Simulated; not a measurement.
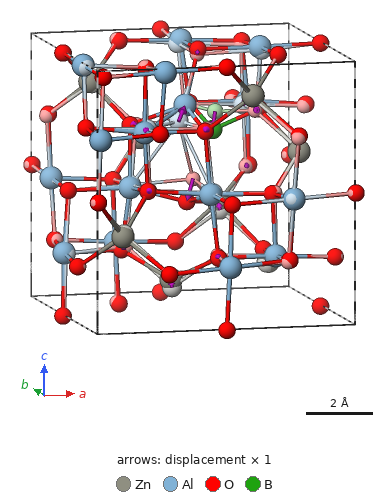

A relaxation of a defect cell of composition Zn8Al16O32B. The starting structure is drawn faded, the final one solid; purple arrows show the displacements, at their true length.

A ball-and-stick model of the cell of the calculation (origin shifted), seen slightly off an axis.

All numbers below come from an electronic-structure code, DFT, PBEsol, PAW, plane waves. (plane-wave cutoff 420 eV; k-point mesh 1 × 1 × 1; mesh shifted by (0.25, 0.25, 0.25); collinear spin; atoms relaxed in a fixed cell; force threshold 0.03 eV/Å; at most 80 steps)

Q: What happened in the run?

A: The atom that moves furthest is an O atom (0.75 Å along [−1 −1 −3]). Largest moves by element: O 0.75 Å, Al 0.63 Å, B 0.56 Å, Zn 0.26 Å. The cell doesn't change. Some distances before and after: Al–O 2.112 → 2.981 Å, Al–Al 1.778 → 2.487 Å, Al–O 1.242 → 1.777 Å, Al–Al 2.508 → 3.033 Å. Bonds break: Al–O (2.11 → 2.98 Å). Bond angles that change, for instance: O–Al–O 147.8° → 96.4°, O–B–O 151.3° → 105.0°, O–Zn–O 108.4° → 145.9°. Over 14 geometry steps the energy falls by 22.502 eV per cell of the calculation. Largest force component: 43 eV/Å at the start, 0.026 eV/Å at the end. The run may lie on a higher electronic state than the lowest, so the end point isn't shown to be the ground-state structure. The run took 68 s on 8 threads of Intel(R) Xeon(R) 6975P-C, peak memory 1.7 GiB.

Limits of the set-up: the periodic images lie only 8.1 Å apart, so the values are limited by the cell's size.
